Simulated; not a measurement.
# AcC: band-structure calculation (part 1 of 2)

AcC (slab, 6 atoms in the cell), computed with DFT PBE, scalar-relativistic, plane waves, PAW, no spin polarisation.

It belongs to a series of runs on one base structure; here: bands of the relaxed slab. Figures and captions count atoms from 1; the log counts them from 0 in places.

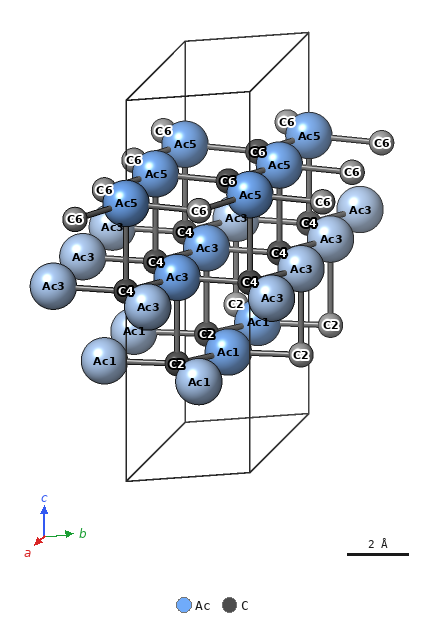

*The input geometry (ball-and-stick view of the 2 × 1 repeat of the cell, with the vacuum cut short, seen slightly off an axis; neighbours outside the cell are drawn fainter; atoms are numbered from 1 in the order of the input).*

Near neighbours in the crystal (not all of them lie inside the picture): Ac has 3 C at 2.46 Å; C has 4 Ac at 2.46 to 2.97 Å; Ac has 4 C at 2.46 to 2.97 Å; C has 3 Ac at 2.46 Å.

The input:
```yaml
crystal:
  lattice:
    - [4.2552739298, 0.0, 0.0]
    - [-2.1276369649, 3.6851753233, 0.0]
    - [0.0, 0.0, 22.8174373829]
  atoms:
    - { symbol: Ac, position: [0.3333333333, 0.6666666667, 0.3714701527] }
    - { symbol: C, position: [0.6666666667, 0.3333333333, 0.3732631221] }
    - { symbol: Ac, position: [0.6666666667, 0.3333333333, 0.5010089053] }
    - { symbol: C, position: [0.0, 0.0, 0.4995733065] }
    - { symbol: Ac, position: [0.0, 0.0, 0.6297313473] }
    - { symbol: C, position: [0.3333333333, 0.6666666667, 0.6249531661] }
basis:
  ecutwfc: 600
  ecutrho_ratio: 5
kpoints:
  mp_grid: { grid: [9, 9, 1] }
  band_path:
    path:
      - [0.5, 0, 0]
      - [0, 0, 0]
      - [0.3333333333333, 0.3333333333333, 0]
      - [0.5, 0, 0]
    npoints: 12
hamiltonian:
  xc: pbe
scf:
  occupations: { method: gaussian, width: 0.1 }
  n_extra_bands: 33
output:
  forces: true
  eigenvalues: true
  hubbard: { sites: [{ species: Ac, l: f }] }
  populations: true
  fatbands: true
  write_density: true
  write_potential: true
  elf: true
  volumetric_format: npy
efield:
  axis: 3
  dipole_correction: true
  ramp_width: 0.04
```

Launch command:
```bash
dft run input.yaml --threads 2 --pin off --max-ram 5632MiB --backend cpu --events-out ev --progress --plain --runs-dir out
```

Output:
```
Ac: projections on atomic orbitals take those of the free atom [Xe 4f14] 5d10 5f0 6s2 6p6 6d1 7s2, of charge +0.00 (hamiltonian.pseudopotentials.projection_atoms); the dataset's partial waves leave at most 8.6e-6 of an orbital's norm unspanned inside its sphere
scf.n_extra_bands = 33 over 38 filled bands (N_el = 75.0): the run solves 71 bands
Engine: dft, aarch64-unknown-linux-gnu
Pseudopotentials: kind: paw
Pseudopotential: Ac, paw, valence charge 21, recommended cutoff 590 eV (normal), Ac.paw
Pseudopotential: C, paw, valence charge 4, recommended cutoff 420 eV (normal), C.paw
Functional definition: PBE
  parameter kappa = 0.804
  parameter beta = 0.06672455060314922
  exchange = pbe_x(kappa = kappa, mu = beta*pi^2/3)
  correlation = pbe_c(beta = beta)
Crystal: 6 atoms, lattice volume = 357.810 Å³
Basis set: ecut = 600 eV, 12037 PW (Γ), exchange–correlation on 80×80×432 points (8 copies of the dense FFT grid, shifted against one another)
Bands: 71, of which v1, the nominal top of the filled ones, is band 38 counted from 1 (37 counted from 0)
Symmetry: 6 space group operations
Space group: P3m1 (ITA 156), of the structure as read, at distance tolerance 7.1e-5 Å
k-points: 12 of 81 (time reversal used)
Non-local potential: Ac, projectors of the file, l = 0: 3, l = 1: 3, l = 2: 3, l = 3: 3
Non-local potential: C, projectors of the file, l = 0: 2, l = 1: 2, l = 2: 1
PAW form: soft (Blöchl's): semilocal exchange-correlation on the pseudo side does not see the compensation charge
PAW one-centre angular grid: Ac, 590 points (default); XC on 64 Gauss nodes
PAW one-centre angular grid: C, 110 points (default); XC on 64 Gauss nodes
Initial density: superposition of atomic densities (neutral atoms: chi_scale 0, normalization atom)
Initial wavefunctions: pseudopotential atomic-orbital guess
Functional: x = pbe(κ = 0.804, μ = 0.2195149727645171), c = pbe(β = 0.06672455060314922)
SCF iter   1: F=—  HF=-48860.381266 eV  |F-HF|=—  |Δ(HF+E_count)|=         —  Δρ=6.56e-2  dr2=3.47e1  ethr=3.10e-3  p=-0.000 e·Å  D=-6.07e-7 V/Å  ΔV_dip=0.00 eV  dr2_dipole=1.21e-2  V_vac-E_F(+/−)=9.45/9.45 eV  ⟨swp⟩=7.8  Hψ=4524  notcnv=0  defer=299
efield: sawtooth ramp at fractional position 0.9806 (placed from the atoms, in the widest stretch of the axis that holds none; the zero of the levels goes with the place), width 0.0400; the density the first Hamiltonian is built on has a dipole p = -0.000 e·Å; the dipole correction subtracts the counter field D = -6.07e-7 V/Å, which shifts the + side's vacuum level by +0.00 eV against the − side's; the planar-averaged density in the ramp window peaks in size at 2.2e-6 e/Å³
preconditioner: auto → LDOS  [metal: Δε(μ)=0.042 eV  Ē_g=14.869 eV  σ=0.100 eV  W_gap=0.23  n_scr=68 (ndim 8)  ℏωp=12.3 eV  f_vac=0.529  D(μ)=3.71/eV (n_scr^D=8)  β→1.0]
SCF iter   2: F=—  HF=-48860.117926 eV  |F-HF|=—  |Δ(HF+E_count)|=   2.63e-1  Δρ=6.14e-2  dr2=2.64e2  ethr=3.10e-3  p=-0.384 e·Å  D=-1.94e-1 V/Å  ΔV_dip=4.43 eV  dr2_dipole=1.99e2  V_vac-E_F(+/−)=2.27/-2.17 eV  ⟨swp⟩=5.2  Hψ=1782  notcnv=0  defer=310  recentre
SCF iter   3: F=—  HF=-48853.914417 eV  |F-HF|=—  |Δ(HF+E_count)|=    6.20e0  Δρ=3.12e-2  dr2=1.12e1  ethr=3.10e-3  p=-0.054 e·Å  D=-2.75e-2 V/Å  ΔV_dip=0.63 eV  dr2_dipole=5.68e-3  V_vac-E_F(+/−)=7.60/7.02 eV  ⟨swp⟩=4.0  Hψ=1621  notcnv=0  defer=300
SCF iter   4: F=—  HF=-48851.833958 eV  |F-HF|=—  |Δ(HF+E_count)|=    2.08e0  Δρ=6.47e-3  dr2=2.27e0  ethr=3.10e-3  p=0.495 e·Å  D=2.50e-1 V/Å  ΔV_dip=-5.71 eV  dr2_dipole=2.07e0  V_vac-E_F(+/−)=2.39/8.09 eV  ⟨swp⟩=3.8  Hψ=1274  notcnv=0  defer=324
SCF iter   5: F=—  HF=-48851.856956 eV  |F-HF|=—  |Δ(HF+E_count)|=   2.30e-2  Δρ=4.54e-3  dr2=1.12e0  ethr=3.03e-3  p=0.468 e·Å  D=2.37e-1 V/Å  ΔV_dip=-5.40 eV  dr2_dipole=5.96e-1  V_vac-E_F(+/−)=3.45/8.83 eV  ⟨swp⟩=3.0  Hψ=887  notcnv=0  defer=318
SCF iter   6: F=—  HF=-48851.733812 eV  |F-HF|=—  |Δ(HF+E_count)|=   1.23e-1  Δρ=3.32e-3  dr2=6.76e-1  ethr=1.50e-3  p=0.449 e·Å  D=2.27e-1 V/Å  ΔV_dip=-5.18 eV  dr2_dipole=5.70e-1  V_vac-E_F(+/−)=2.88/8.04 eV  ⟨swp⟩=2.2  Hψ=844  notcnv=0  defer=317
SCF iter   7: F=—  HF=-48851.528197 eV  |F-HF|=—  |Δ(HF+E_count)|=   2.06e-1  Δρ=2.35e-3  dr2=1.60e-1  ethr=9.01e-4  p=0.243 e·Å  D=1.23e-1 V/Å  ΔV_dip=-2.81 eV  dr2_dipole=9.79e-2  V_vac-E_F(+/−)=2.77/5.56 eV  ⟨swp⟩=3.4  Hψ=744  notcnv=0  defer=318
SCF iter   8: F=—  HF=-48851.471926 eV  |F-HF|=—  |Δ(HF+E_count)|=   5.63e-2  Δρ=2.51e-3  dr2=1.01e-1  ethr=2.13e-4  p=0.099 e·Å  D=4.99e-2 V/Å  ΔV_dip=-1.14 eV  dr2_dipole=1.03e-3  V_vac-E_F(+/−)=2.82/3.95 eV  ⟨swp⟩=3.2  Hψ=891  notcnv=0  defer=321
SCF iter   9: F=—  HF=-48851.583994 eV  |F-HF|=—  |Δ(HF+E_count)|=   1.12e-1  Δρ=3.04e-3  dr2=8.63e-1  ethr=1.35e-4  p=-0.294 e·Å  D=-1.49e-1 V/Å  ΔV_dip=3.39 eV  dr2_dipole=6.82e-1  V_vac-E_F(+/−)=3.00/-0.38 eV  ⟨swp⟩=4.0  Hψ=1533  notcnv=0  defer=311  recentre
SCF iter  10: F=—  HF=-48851.473480 eV  |F-HF|=—  |Δ(HF+E_count)|=   1.11e-1  Δρ=1.36e-3  dr2=7.93e-2  ethr=1.35e-4  p=0.082 e·Å  D=4.14e-2 V/Å  ΔV_dip=-0.94 eV  dr2_dipole=3.56e-2  V_vac-E_F(+/−)=2.81/3.75 eV  ⟨swp⟩=4.2  Hψ=1829  notcnv=0  defer=305
SCF iter  11: F=—  HF=-48851.457607 eV  |F-HF|=—  |Δ(HF+E_count)|=   1.59e-2  Δρ=4.98e-4  dr2=3.26e-3  ethr=1.06e-4  p=-0.014 e·Å  D=-7.16e-3 V/Å  ΔV_dip=0.16 eV  dr2_dipole=6.98e-5  V_vac-E_F(+/−)=2.72/2.55 eV  ⟨swp⟩=2.5  Hψ=796  notcnv=0  defer=305
SCF iter  12: F=—  HF=-48851.457879 eV  |F-HF|=—  |Δ(HF+E_count)|=   2.73e-4  Δρ=3.61e-4  dr2=4.37e-3  ethr=4.35e-6  p=-0.021 e·Å  D=-1.05e-2 V/Å  ΔV_dip=0.24 eV  dr2_dipole=1.34e-3  V_vac-E_F(+/−)=2.70/2.46 eV  ⟨swp⟩=2.2  Hψ=683  notcnv=0  defer=307
SCF iter  13: F=—  HF=-48851.457711 eV  |F-HF|=—  |Δ(HF+E_count)|=   1.68e-4  Δρ=1.10e-4  dr2=1.10e-4  ethr=4.35e-6  p=-0.028 e·Å  D=-1.41e-2 V/Å  ΔV_dip=0.32 eV  dr2_dipole=2.99e-5  V_vac-E_F(+/−)=2.70/2.38 eV  ⟨swp⟩=1.6  Hψ=694  notcnv=0  defer=308
SCF iter  14: F=—  HF=-48851.457715 eV  |F-HF|=—  |Δ(HF+E_count)|=   3.94e-6  Δρ=3.52e-5  dr2=1.69e-5  ethr=1.47e-7  p=-0.026 e·Å  D=-1.31e-2 V/Å  ΔV_dip=0.30 eV  dr2_dipole=6.81e-7  V_vac-E_F(+/−)=2.69/2.39 eV  ⟨swp⟩=1.9  Hψ=687  notcnv=0  defer=308
SCF iter  15: F=—  HF=-48851.457738 eV  |F-HF|=—  |Δ(HF+E_count)|=   2.32e-5  Δρ=1.09e-5  dr2=1.80e-6  ethr=2.25e-8  p=-0.024 e·Å  D=-1.22e-2 V/Å  ΔV_dip=0.28 eV  dr2_dipole=7.37e-7  V_vac-E_F(+/−)=2.69/2.41 eV  ⟨swp⟩=2.3  Hψ=981  notcnv=0  defer=307
SCF iter  16: F=—  HF=-48851.457739 eV  |F-HF|=—  |Δ(HF+E_count)|=   1.88e-7  Δρ=4.48e-6  dr2=3.47e-7  ethr=2.40e-9  p=-0.024 e·Å  D=-1.22e-2 V/Å  ΔV_dip=0.28 eV  dr2_dipole=4.21e-8  V_vac-E_F(+/−)=2.69/2.42 eV  ⟨swp⟩=1.8  Hψ=831  notcnv=0  defer=306
SCF iter  17: F=-48851.457739 eV  HF=-48851.457739 eV  |F-HF|=4.58e-10  |Δ(HF+E_count)|=   2.02e-7  Δρ=1.18e-6  dr2=1.53e-8  ethr=1.33e-10  p=-0.024 e·Å  D=-1.23e-2 V/Å  ΔV_dip=0.28 eV  dr2_dipole=7.00e-9  V_vac-E_F(+/−)=2.69/2.41 eV  ⟨swp⟩=27.2  Hψ=10372  notcnv=0
SCF 1 converged in 17 iterations: F = -48851.457739 eV  dr2 = 1.53e-8
  greatest PAW one-centre occupation: 0.994 electrons in one spin orbital (limit 2), on the Ac atom at site 0 (counted from 0), in its partial waves of l = 2
```

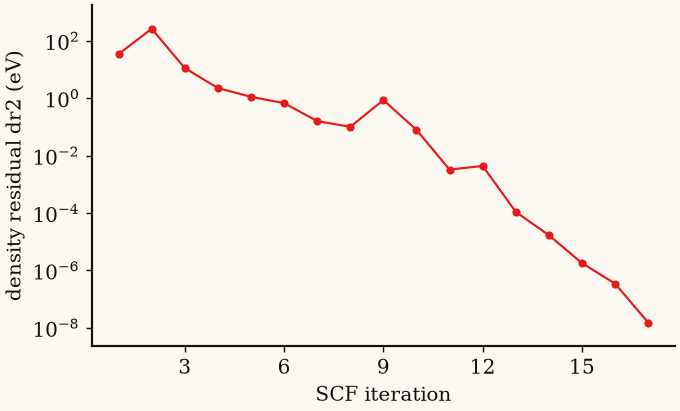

*Convergence of the self-consistent field: density residual dr2 against the SCF iteration.*

The residual falls unevenly and jumps up by a factor of two or more 2 times on the way down.

```
NSCF: frozen V_eff on 37 k-points
efield: sawtooth ramp at fractional position 0.9806 (kept from the solve that this one continues, or follows in the run), width 0.0400; the density the first Hamiltonian is built on has a dipole p = -0.024 e·Å; the dipole correction subtracts the counter field D = -1.23e-2 V/Å, which shifts the + side's vacuum level by +0.28 eV against the − side's; the planar-averaged density in the ramp window peaks in size at 2.4e-6 e/Å³
WARN: The output density's exchange-correlation potential varies sharply where the density is thin. Do not read a vacuum level from v_tot or v_xc, or from such a field of the output density. On a cell that repeats whose density bears no net charge and no dipole along the vacuum's axis use v_es (v_loc + v_h of the components); under efield.dipole_correction with no amplitude use v_es + v_field, which holds any external_charges[].barrier, or the levels of the report's work_function block, which leave it out; under a non-zero efield.amplitude the vacuum is tilted and has no level; on a cell that repeats and bears such a dipole with no correction it is tilted too, and efield.dipole_correction with no amplitude gives each side of its ramp a level where efield: is served; in a cell that repeats whose density bears a net charge (total_charge, or a fill off its count) it is curved and has none; of a slab under crystal.periodic whose density bears no net charge use v_es, which has a level on each side, short of where the two are joined; of another it falls or rises all the way out and has none; of a slab beside external_charges read slab_vacuum_level instead, which it has where they leave it neutral. The grid or the basis barely resolves most such structure, and the values can differ between equally converged runs; as a rule a tighter scf.convergence.dr2_threshold does not remove it. Where the density itself ripples (under the LDA too) a higher basis.ecutwfc lessens it. The files hold the spikes' plane waves up to the density's cutoff. Files: v_tot_of_output_density and the like, and their columns of v_z.tsv (output.write_potential); v_xc_of_output_density and the like, and their columns of v_comp_z.tsv (output.write_potential_components). Measured: with its Gaussian average of σ = 0.25 Å subtracted twice, the exchange-correlation potential is over 0.1 eV at 1023 of the grid points where the equally averaged density (valence and model cores) is under 1e-3 e/Å³, and 0.644 eV at the most among them, at an averaged density of 3.4e-8 e/Å³. The input density's (outcome.potential() and, of a run that writes arrays, v_tot and v_xc) is over 0.1 eV, so measured, at 147 points of its own thin density, 0.387 eV at the most. See output.write_potential in the manual, Limitations
SCF converged after 17 iterations
Free energy (F): -48851.457739 eV
Harris-Foulkes:  -48851.457739 eV  (|F-HF|=4.58e-10)
Internal energy: -48851.440549 eV  (E = F + TS)
E sigma→0 (E₀):  -48851.449144 eV
Entropy (-TS):   -0.017189 eV (-2.865 meV/atom)
Fermi energy:    3.523799 eV
Dipole field:    D = -0.012209 V/Å  (p = -0.024141 e·Å, saw-weighted, corrected)
Work function:   Φ+ = 2.6928 eV   Φ− = 2.4142 eV
Levels:          The Fermi level and band energies are counted from a zero that moves with the ramp; work functions are not
--- Per-component energies (eV) ---
  E_band       = -2467.462456
  E_kinetic    = 1451.371255
  E_local      = -59164.135283  (includes V_loc(G=0)·N_el)
  E_nonlocal   = 1979.188686
  E_hartree    = 27720.225036
  E_xc         = -1997.646860
  E_vxc        = -845.696915  (∫ρ·V_xc dr)
  E_paw        = -35249.050383  (= ΣΔE_a)
  E_vpaw       = -1328.636057  (= ΣTr[D̂ρ^β])
  E_aug_tail   = 0.002026  (compensation charges beyond the density's cutoff)
  E_efield     = 0.000147  (sawtooth field / dipole correction)
  E_vefield    = -0.001789  (∫n·V_field dr)
  E_ewald      = 16408.604827
  E_smearing   = -0.017189  (= −TS)
  E_closure    = -0.000000  (closes the sum)
  Σ components = -48851.457739   (vs F -48851.457739, Δ=0.00e0)
```

Cost: the PBE single point behind this (6 atoms in its input) took 2.5 min on 2 threads of Arm Neoverse V2, with a peak memory of 1.9 GiB. The host was shared, so the time is rough. The program was a development build.
